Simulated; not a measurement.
## BNH3F: molecular dynamics (part 2 of 4)

Continued. System: BNH3F. Method: RKS r2SCANh-D4/def2-SVP. It belongs to a series of runs on one base structure; here: dynamics from the start.

Geometry of the input (Å):
```
B  0.0700  -0.0212  -0.0361
H  -0.0459  -0.6062  1.0125
N  1.2733  -0.0052  -0.7372
H  2.1020  -0.4770  -0.4080
H  1.3875  0.4804  -1.6175
F  -0.9850  0.6292  -0.5387
```

**Log, continued**
```
md step   125: t =    31.25 fs  T =   251.6 K  F+E_penalty+E_count = -4928.23620612 eV  E_kin = 0.130094 eV  conserved = -4928.10611183 eV  (21 SCF iters)
md step   126: t =    31.50 fs  T =   253.8 K  F+E_penalty+E_count = -4928.23736022 eV  E_kin = 0.131249 eV  conserved = -4928.10611135 eV  (22 SCF iters)
md step   127: t =    31.75 fs  T =   254.9 K  F+E_penalty+E_count = -4928.23792414 eV  E_kin = 0.131812 eV  conserved = -4928.10611248 eV  (21 SCF iters)
md step   128: t =    32.00 fs  T =   254.9 K  F+E_penalty+E_count = -4928.23790255 eV  E_kin = 0.131791 eV  conserved = -4928.10611185 eV  (22 SCF iters)
md step   129: t =    32.25 fs  T =   253.8 K  F+E_penalty+E_count = -4928.23734578 eV  E_kin = 0.131234 eV  conserved = -4928.10611131 eV  (21 SCF iters)
md step   130: t =    32.50 fs  T =   251.9 K  F+E_penalty+E_count = -4928.23634545 eV  E_kin = 0.130233 eV  conserved = -4928.10611246 eV  (22 SCF iters)
md step   131: t =    32.75 fs  T =   249.3 K  F+E_penalty+E_count = -4928.23502554 eV  E_kin = 0.128914 eV  conserved = -4928.10611186 eV  (21 SCF iters)
md step   132: t =    33.00 fs  T =   246.4 K  F+E_penalty+E_count = -4928.23353021 eV  E_kin = 0.127419 eV  conserved = -4928.10611145 eV  (22 SCF iters)
md step   133: t =    33.25 fs  T =   243.5 K  F+E_penalty+E_count = -4928.23200959 eV  E_kin = 0.125897 eV  conserved = -4928.10611237 eV  (22 SCF iters)
md step   134: t =    33.50 fs  T =   240.8 K  F+E_penalty+E_count = -4928.23060380 eV  E_kin = 0.124492 eV  conserved = -4928.10611188 eV  (22 SCF iters)
md step   135: t =    33.75 fs  T =   238.5 K  F+E_penalty+E_count = -4928.22942871 eV  E_kin = 0.123317 eV  conserved = -4928.10611170 eV  (21 SCF iters)
md step   136: t =    34.00 fs  T =   236.8 K  F+E_penalty+E_count = -4928.22856410 eV  E_kin = 0.122452 eV  conserved = -4928.10611221 eV  (21 SCF iters)
md step   137: t =    34.25 fs  T =   235.8 K  F+E_penalty+E_count = -4928.22804486 eV  E_kin = 0.121933 eV  conserved = -4928.10611186 eV  (22 SCF iters)
md step   138: t =    34.50 fs  T =   235.5 K  F+E_penalty+E_count = -4928.22785873 eV  E_kin = 0.121747 eV  conserved = -4928.10611195 eV  (22 SCF iters)
md step   139: t =    34.75 fs  T =   235.6 K  F+E_penalty+E_count = -4928.22794929 eV  E_kin = 0.121837 eV  conserved = -4928.10611200 eV  (22 SCF iters)
md step   140: t =    35.00 fs  T =   236.2 K  F+E_penalty+E_count = -4928.22822333 eV  E_kin = 0.122112 eV  conserved = -4928.10611180 eV  (21 SCF iters)
md step   141: t =    35.25 fs  T =   236.8 K  F+E_penalty+E_count = -4928.22856396 eV  E_kin = 0.122452 eV  conserved = -4928.10611211 eV  (22 SCF iters)
md step   142: t =    35.50 fs  T =   237.4 K  F+E_penalty+E_count = -4928.22884564 eV  E_kin = 0.122734 eV  conserved = -4928.10611178 eV  (22 SCF iters)
md step   143: t =    35.75 fs  T =   237.6 K  F+E_penalty+E_count = -4928.22894943 eV  E_kin = 0.122838 eV  conserved = -4928.10611171 eV  (21 SCF iters)
md step   144: t =    36.00 fs  T =   237.2 K  F+E_penalty+E_count = -4928.22877751 eV  E_kin = 0.122665 eV  conserved = -4928.10611214 eV  (22 SCF iters)
md step   145: t =    36.25 fs  T =   236.3 K  F+E_penalty+E_count = -4928.22826411 eV  E_kin = 0.122152 eV  conserved = -4928.10611169 eV  (21 SCF iters)
md step   146: t =    36.50 fs  T =   234.5 K  F+E_penalty+E_count = -4928.22738122 eV  E_kin = 0.121270 eV  conserved = -4928.10611168 eV  (20 SCF iters)
md step   147: t =    36.75 fs  T =   232.1 K  F+E_penalty+E_count = -4928.22613988 eV  E_kin = 0.120028 eV  conserved = -4928.10611217 eV  (22 SCF iters)
md step   148: t =    37.00 fs  T =   229.1 K  F+E_penalty+E_count = -4928.22458545 eV  E_kin = 0.118474 eV  conserved = -4928.10611177 eV  (22 SCF iters)
md step   149: t =    37.25 fs  T =   225.7 K  F+E_penalty+E_count = -4928.22278904 eV  E_kin = 0.116677 eV  conserved = -4928.10611172 eV  (22 SCF iters)
these checks for a lower state are left out or cut short: starts, cluster_reference, orbital_swaps, neighbouring_geometries, increment
626 factors; integrals over basis functions are off by at most 2.4e-4 eV
mean field -4928.20755908 eV, -181.1082873371 hartree, gradient 8.0e-6 eV, S^2 0.000000; 0 other end points of the search recorded, 0 dependent functions left out
the calculation of the forces begins
reference -4928.20756611 eV, -181.1082875955 hartree; 12, 12 occupied and 45, 45 virtual orbitals, 626 factors
626 factors; integrals over basis functions are off by at most 2.4e-4 eV
mean field evaluation 1024: about -4928.2076 eV, gradient 3.0e-3 eV
mean field -4928.20755908 eV, -181.1082873371 hartree, gradient 8.0e-6 eV, S^2 0.000000; 1 other end points of the search recorded, 0 dependent functions left out
the calculation of the forces begins
reference -4928.20756611 eV, -181.1082875955 hartree; 12, 12 occupied and 45, 45 virtual orbitals, 626 factors
md step   150: t =    37.50 fs  T =   221.9 K  F+E_penalty+E_count = -4928.22083552 eV  E_kin = 0.114723 eV  conserved = -4928.10611209 eV  (22 SCF iters)
```

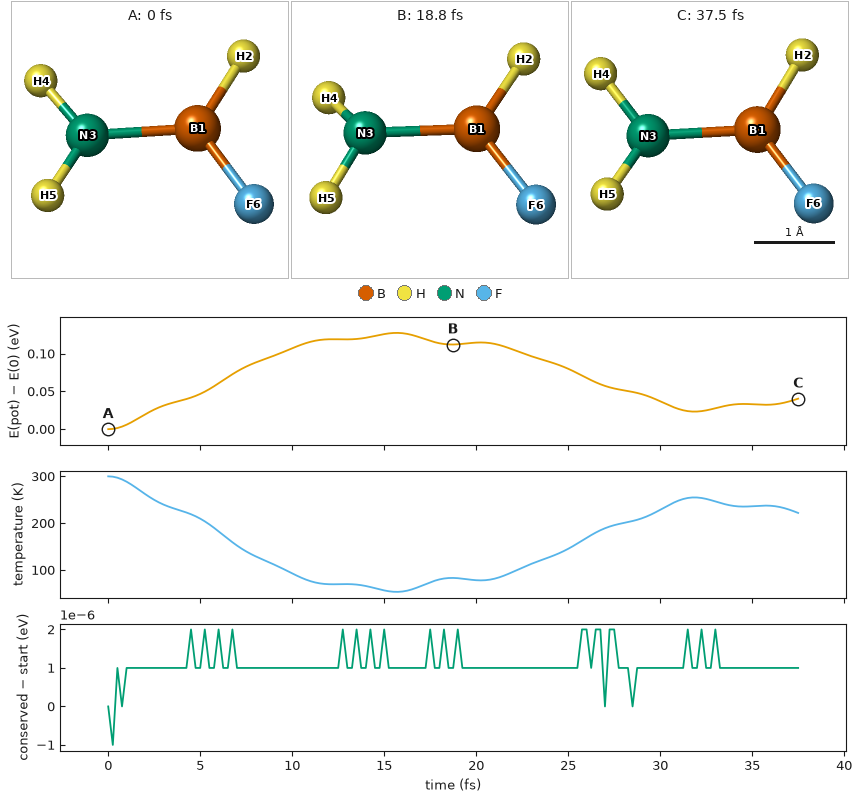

**Figure 1.** Frames of the molecular dynamics (ball-and-stick, seen at a tilt) above the curves, on which the letters mark them. The trajectory kept here has 151 frames over 37.5 fs. The temperature starts at 300 K, ranges from 53 to 300 K and averages 180 K over the second half. The potential energy ends 0.040 eV above its first value. The conserved quantity stays within 3e-06 eV. After an unweighted best fit of the last frame on the first, the root-mean-square displacement is 0.06 Å.

```
Total energy: -4928.22084255 eV, -181.1087754956 hartree
Atom 0 at     0.065844    -0.035743    -0.052298 Å, force    -0.157180     0.145588     0.664291 eV/Å
Atom 1 at    -0.027100    -0.594707     1.016741 Å, force    -0.061728    -0.012471    -0.092855 eV/Å
Atom 2 at     1.261953    -0.014094    -0.739057 Å, force     1.126451    -0.245317     0.187049 eV/Å
Atom 3 at     2.144877    -0.309777    -0.323794 Å, force    -0.499944    -0.118040    -0.146405 eV/Å
Atom 4 at     1.400251     0.469073    -1.606164 Å, force    -0.093863     0.301065    -0.409559 eV/Å
Atom 5 at    -0.978308     0.635168    -0.533377 Å, force    -0.313735    -0.070825    -0.202521 eV/Å
Dipole moment:     0.512486    -0.035876    -0.132564 e Å
```

**Trajectory as extended XYZ (Å, eV, eV/Å), 67 of the 151 frames kept, from step=0 to step=150**
```
6
Properties=species:S:1:pos:R:3:forces:R:3 step=0 time_fs=0.0 energy=-4928.26123 temperature=300.0
B     0.0700   -0.0212   -0.0361    0.0057   0.0092  -0.0191
H    -0.0459   -0.6062    1.0125    0.0069   0.0007  -0.0050
N     1.2733   -0.0052   -0.7372   -0.0028  -0.0059   0.0119
H     2.1020   -0.4770   -0.4080   -0.0016   0.0022  -0.0029
H     1.3875    0.4804   -1.6175   -0.0073  -0.0048   0.0120
F    -0.9850    0.6292   -0.5387   -0.0010  -0.0014   0.0030
6
Properties=species:S:1:pos:R:3:forces:R:3 step=2 time_fs=0.5 energy=-4928.25974 temperature=297.1
B     0.0691   -0.0208   -0.0380    0.1019   0.0437  -0.0391
H    -0.0418   -0.5973    1.0104   -0.0212  -0.0753   0.0871
N     1.2749   -0.0037   -0.7359    0.0793  -0.1817   0.1785
H     2.0998   -0.4973   -0.4153   -0.1656   0.1296  -0.0667
H     1.3846    0.4779   -1.6153    0.0389   0.0532  -0.1259
F    -0.9857    0.6287   -0.5382   -0.0334   0.0305  -0.0339
6
Properties=species:S:1:pos:R:3:forces:R:3 step=5 time_fs=1.2 energy=-4928.25226 temperature=282.7
B     0.0679   -0.0203   -0.0408    0.2376   0.0894  -0.0590
H    -0.0357   -0.5843    1.0079   -0.0609  -0.1810   0.2154
N     1.2773   -0.0016   -0.7339    0.1919  -0.4277   0.3819
H     2.0955   -0.5270   -0.4266   -0.3862   0.3202  -0.1467
H     1.3806    0.4744   -1.6127    0.0992   0.1222  -0.3034
F    -0.9867    0.6278   -0.5375   -0.0815   0.0770  -0.0881
6
Properties=species:S:1:pos:R:3:forces:R:3 step=7 time_fs=1.8 energy=-4928.24531 temperature=269.2
B     0.0671   -0.0199   -0.0426    0.3189   0.1119  -0.0574
H    -0.0318   -0.5762    1.0068   -0.0845  -0.2409   0.2848
N     1.2790   -0.0003   -0.7325    0.2395  -0.5507   0.4553
H     2.0916   -0.5459   -0.4346   -0.4916   0.4286  -0.1806
H     1.3781    0.4724   -1.6118    0.1299   0.1448  -0.3792
F    -0.9873    0.6273   -0.5370   -0.1121   0.1064  -0.1229
6
Properties=species:S:1:pos:R:3:forces:R:3 step=9 time_fs=2.2 energy=-4928.23838 temperature=255.8
B     0.0664   -0.0194   -0.0445    0.3906   0.1253  -0.0384
H    -0.0282   -0.5686    1.0063   -0.1050  -0.2889   0.3346
N     1.2807    0.0009   -0.7310    0.2540  -0.6227   0.4622
H     2.0865   -0.5637   -0.4429   -0.5506   0.5094  -0.1949
H     1.3760    0.4708   -1.6119    0.1513   0.1428  -0.4077
F    -0.9880    0.6268   -0.5366   -0.1404   0.1341  -0.1559
6
Properties=species:S:1:pos:R:3:forces:R:3 step=11 time_fs=2.8 energy=-4928.23252 temperature=244.5
B     0.0658   -0.0190   -0.0465    0.4512   0.1283   0.0017
H    -0.0247   -0.5618    1.0067   -0.1219  -0.3229   0.3601
N     1.2824    0.0021   -0.7294    0.2307  -0.6352   0.3984
H     2.0801   -0.5804   -0.4518   -0.5576   0.5550  -0.1885
H     1.3742    0.4694   -1.6128    0.1632   0.1152  -0.3849
F    -0.9887    0.6263   -0.5361   -0.1656   0.1595  -0.1868
6
Properties=species:S:1:pos:R:3:forces:R:3 step=14 time_fs=3.5 energy=-4928.22627 temperature=232.4
B     0.0651   -0.0182   -0.0493    0.5193   0.1125   0.1043
H    -0.0202   -0.5529    1.0089   -0.1402  -0.3458   0.3481
N     1.2851    0.0036   -0.7270    0.1230  -0.5407   0.1835
H     2.0680   -0.6029   -0.4659   -0.4710   0.5476  -0.1432
H     1.3723    0.4679   -1.6160    0.1649   0.0336  -0.2650
F    -0.9898    0.6256   -0.5355   -0.1960   0.1928  -0.2278
6
Properties=species:S:1:pos:R:3:forces:R:3 step=16 time_fs=4.0 energy=-4928.22303 temperature=226.1
B     0.0648   -0.0177   -0.0512    0.5489   0.0896   0.1994
H    -0.0175   -0.5480    1.0113   -0.1479  -0.3430   0.3070
N     1.2869    0.0044   -0.7253    0.0076  -0.4121  -0.0168
H     2.0585   -0.6163   -0.4757   -0.3559   0.4916  -0.0933
H     1.3715    0.4671   -1.6189    0.1576  -0.0374  -0.1452
F    -0.9905    0.6252   -0.5352   -0.2103   0.2113  -0.2511
6
Properties=species:S:1:pos:R:3:forces:R:3 step=18 time_fs=4.5 energy=-4928.21940 temperature=219.1
B     0.0646   -0.0172   -0.0530    0.5656   0.0589   0.3121
H    -0.0152   -0.5440    1.0146   -0.1523  -0.3279   0.2426
N     1.2887    0.0052   -0.7236   -0.1335  -0.2462  -0.2387
H     2.0482   -0.6285   -0.4857   -0.2065   0.3996  -0.0329
H     1.3711    0.4661   -1.6222    0.1460  -0.1110  -0.0124
F    -0.9913    0.6247   -0.5348   -0.2193   0.2265  -0.2707
6
Properties=species:S:1:pos:R:3:forces:R:3 step=20 time_fs=5.0 energy=-4928.21456 temperature=209.7
B     0.0645   -0.0166   -0.0548    0.5698   0.0231   0.4371
H    -0.0133   -0.5407    1.0183   -0.1538  -0.3028   0.1599
N     1.2905    0.0060   -0.7219   -0.2879  -0.0613  -0.4595
H     2.0374   -0.6398   -0.4959   -0.0374   0.2812   0.0327
H     1.3711    0.4649   -1.6255    0.1318  -0.1784   0.1163
F    -0.9921    0.6244   -0.5345   -0.2224   0.2382  -0.2864
6
Properties=species:S:1:pos:R:3:forces:R:3 step=23 time_fs=5.8 energy=-4928.20444 temperature=190.2
B     0.0646   -0.0158   -0.0572    0.5534  -0.0340   0.6341
H    -0.0111   -0.5371    1.0247   -0.1516  -0.2532   0.0148
N     1.2931    0.0071   -0.7196   -0.5083   0.2038  -0.7432
H     2.0212   -0.6555   -0.5108    0.2130   0.0858   0.1277
H     1.3716    0.4622   -1.6298    0.1092  -0.2515   0.2691
F    -0.9934    0.6238   -0.5341   -0.2157   0.2490  -0.3023
6
Properties=species:S:1:pos:R:3:forces:R:3 step=25 time_fs=6.2 energy=-4928.19646 temperature=174.7
B     0.0648   -0.0152   -0.0587    0.5283  -0.0700   0.7621
H    -0.0101   -0.5355    1.0290   -0.1479  -0.2167  -0.0864
N     1.2948    0.0079   -0.7182   -0.6213   0.3388  -0.8766
H     2.0109   -0.6656   -0.5205    0.3493  -0.0297   0.1808
H     1.3722    0.4597   -1.6319    0.0951  -0.2740   0.3278
F    -0.9942    0.6235   -0.5339   -0.2034   0.2516  -0.3078
6
Properties=species:S:1:pos:R:3:forces:R:3 step=27 time_fs=6.8 energy=-4928.18851 temperature=159.4
B     0.0652   -0.0147   -0.0600    0.4928  -0.1016   0.8802
H    -0.0095   -0.5344    1.0331   -0.1427  -0.1806  -0.1837
N     1.2963    0.0087   -0.7170   -0.6885   0.4161  -0.9530
H     2.0014   -0.6759   -0.5297    0.4411  -0.1118   0.2213
H     1.3731    0.4565   -1.6333    0.0825  -0.2726   0.3443
F    -0.9951    0.6232   -0.5338   -0.1850   0.2505  -0.3091
6
Properties=species:S:1:pos:R:3:forces:R:3 step=30 time_fs=7.5 energy=-4928.17835 temperature=139.7
B     0.0659   -0.0139   -0.0615    0.4225  -0.1361   1.0269
H    -0.0091   -0.5336    1.0383   -0.1333  -0.1326  -0.3109
N     1.2983    0.0101   -0.7155   -0.6849   0.3957  -0.9547
H     1.9892   -0.6917   -0.5425    0.4747  -0.1429   0.2551
H     1.3748    0.4506   -1.6339    0.0674  -0.2263   0.2873
F    -0.9965    0.6229   -0.5336   -0.1464   0.2423  -0.3037
6
Properties=species:S:1:pos:R:3:forces:R:3 step=32 time_fs=8.0 energy=-4928.17306 temperature=129.5
B     0.0665   -0.0135   -0.0623    0.3665  -0.1484   1.0980
H    -0.0093   -0.5334    1.0410   -0.1262  -0.1073  -0.3768
N     1.2996    0.0112   -0.7146   -0.6146   0.2885  -0.8872
H     1.9825   -0.7027   -0.5503    0.4282  -0.0956   0.2617
H     1.3762    0.4459   -1.6333    0.0599  -0.1700   0.1998
F    -0.9975    0.6227   -0.5335   -0.1138   0.2328  -0.2955
6
Properties=species:S:1:pos:R:3:forces:R:3 step=34 time_fs=8.5 energy=-4928.16849 temperature=120.6
B     0.0672   -0.0130   -0.0628    0.3049  -0.1510   1.1438
H    -0.0098   -0.5335    1.0427   -0.1188  -0.0888  -0.4240
N     1.3007    0.0122   -0.7139   -0.5023   0.1190  -0.7776
H     1.9768   -0.7139   -0.5575    0.3383  -0.0004   0.2592
H     1.3776    0.4409   -1.6324    0.0541  -0.0992   0.0826
F    -0.9984    0.6225   -0.5335   -0.0762   0.2203  -0.2840
6
Properties=species:S:1:pos:R:3:forces:R:3 step=36 time_fs=9.0 energy=-4928.16401 temperature=112.0
B     0.0680   -0.0126   -0.0631    0.2398  -0.1432   1.1618
H    -0.0105   -0.5338    1.0434   -0.1113  -0.0781  -0.4505
N     1.3017    0.0133   -0.7134   -0.3649  -0.0918  -0.6424
H     1.9719   -0.7251   -0.5640    0.2214   0.1286   0.2517
H     1.3792    0.4356   -1.6312    0.0491  -0.0208  -0.0513
F    -0.9994    0.6224   -0.5335   -0.0342   0.2054  -0.2692
6
Properties=species:S:1:pos:R:3:forces:R:3 step=39 time_fs=9.8 energy=-4928.15667 temperature=97.8
B     0.0692   -0.0121   -0.0630    0.1395  -0.1119   1.1340
H    -0.0122   -0.5347    1.0425   -0.1004  -0.0774  -0.4494
N     1.3032    0.0149   -0.7128   -0.1519  -0.4275  -0.4342
H     1.9654   -0.7411   -0.5727    0.0360   0.3445   0.2394
H     1.3819    0.4276   -1.6297    0.0409   0.0933  -0.2479
F    -1.0009    0.6222   -0.5336    0.0360   0.1790  -0.2420
6
Properties=species:S:1:pos:R:3:forces:R:3 step=41 time_fs=10.2 energy=-4928.15165 temperature=88.1
B     0.0700   -0.0117   -0.0626    0.0733  -0.0783   1.0786
H    -0.0136   -0.5354    1.0405   -0.0935  -0.0873  -0.4214
N     1.3041    0.0159   -0.7125   -0.0292  -0.6257  -0.3204
H     1.9613   -0.7509   -0.5778   -0.0701   0.4764   0.2346
H     1.3838    0.4225   -1.6294    0.0330   0.1554  -0.3506
F    -1.0019    0.6221   -0.5337    0.0865   0.1596  -0.2208
6
Properties=species:S:1:pos:R:3:forces:R:3 step=43 time_fs=10.8 energy=-4928.14725 temperature=79.6
B     0.0709   -0.0114   -0.0620    0.0097  -0.0353   0.9949
H    -0.0152   -0.5364    1.0375   -0.0871  -0.1051  -0.3729
N     1.3050    0.0168   -0.7122    0.0642  -0.7774  -0.2462
H     1.9570   -0.7596   -0.5823   -0.1475   0.5801   0.2343
H     1.3857    0.4178   -1.6300    0.0216   0.1984  -0.4125
F    -1.0028    0.6221   -0.5338    0.1391   0.1392  -0.1975
6
Properties=species:S:1:pos:R:3:forces:R:3 step=45 time_fs=11.2 energy=-4928.14410 temperature=73.5
B     0.0718   -0.0111   -0.0611   -0.0500   0.0158   0.8852
H    -0.0170   -0.5377    1.0336   -0.0812  -0.1298  -0.3062
N     1.3059    0.0175   -0.7120    0.1207  -0.8677  -0.2218
H     1.9524   -0.7668   -0.5863   -0.1885   0.6447   0.2392
H     1.3877    0.4136   -1.6315    0.0059   0.2186  -0.4239
F    -1.0038    0.6220   -0.5339    0.1930   0.1184  -0.1725
6
Properties=species:S:1:pos:R:3:forces:R:3 step=48 time_fs=12.0 energy=-4928.14218 temperature=69.8
B     0.0731   -0.0106   -0.0595   -0.1298   0.1036   0.6801
H    -0.0201   -0.5402    1.0265   -0.0734  -0.1770  -0.1790
N     1.3074    0.0183   -0.7118    0.1285  -0.8744  -0.2817
H     1.9446   -0.7748   -0.5911   -0.1746   0.6545   0.2557
H     1.3908    0.4082   -1.6356   -0.0253   0.2059  -0.3425
F    -1.0051    0.6220   -0.5342    0.2747   0.0874  -0.1324
6
Properties=species:S:1:pos:R:3:forces:R:3 step=50 time_fs=12.5 energy=-4928.14219 temperature=69.8
B     0.0739   -0.0103   -0.0582   -0.1754   0.1657   0.5239
H    -0.0224   -0.5423    1.0212   -0.0686  -0.2125  -0.0830
N     1.3083    0.0187   -0.7117    0.0819  -0.7958  -0.3752
H     1.9388   -0.7782   -0.5936   -0.1164   0.6010   0.2717
H     1.3927    0.4052   -1.6394   -0.0499   0.1739  -0.2329
F    -1.0060    0.6220   -0.5343    0.3284   0.0677  -0.1046
6
Properties=species:S:1:pos:R:3:forces:R:3 step=52 time_fs=13.0 energy=-4928.14231 temperature=70.0
B     0.0747   -0.0099   -0.0569   -0.2143   0.2270   0.3600
H    -0.0248   -0.5450    1.0157   -0.0640  -0.2481   0.0156
N     1.3093    0.0189   -0.7116   -0.0025  -0.6619  -0.4946
H     1.9328   -0.7801   -0.5954   -0.0242   0.5039   0.2904
H     1.3946    0.4027   -1.6438   -0.0756   0.1299  -0.0953
F    -1.0068    0.6220   -0.5345    0.3806   0.0491  -0.0762
6
Properties=species:S:1:pos:R:3:forces:R:3 step=55 time_fs=13.8 energy=-4928.14112 temperature=67.7
B     0.0758   -0.0093   -0.0546   -0.2601   0.3088   0.1161
H    -0.0288   -0.5501    1.0076   -0.0565  -0.2951   0.1540
N     1.3108    0.0191   -0.7117   -0.1853  -0.3925  -0.6824
H     1.9238   -0.7809   -0.5969    0.1585   0.2974   0.3202
H     1.3969    0.3994   -1.6507   -0.1112   0.0570   0.1255
F    -1.0080    0.6220   -0.5349    0.4545   0.0245  -0.0334
```

The r2SCANh-D4/def2-SVP dynamics run behind this (6 atoms in its input) took 4.9 min (wall time) on one thread of Arm Neoverse V1, with a peak memory of 0.11 GiB. Command: `dft run input.yaml --threads 1 --pin off --max-ram 2048MiB --backend cpu --events-out ev --progress --plain --runs-dir out`. The host was shared with other jobs. The program was a development build.
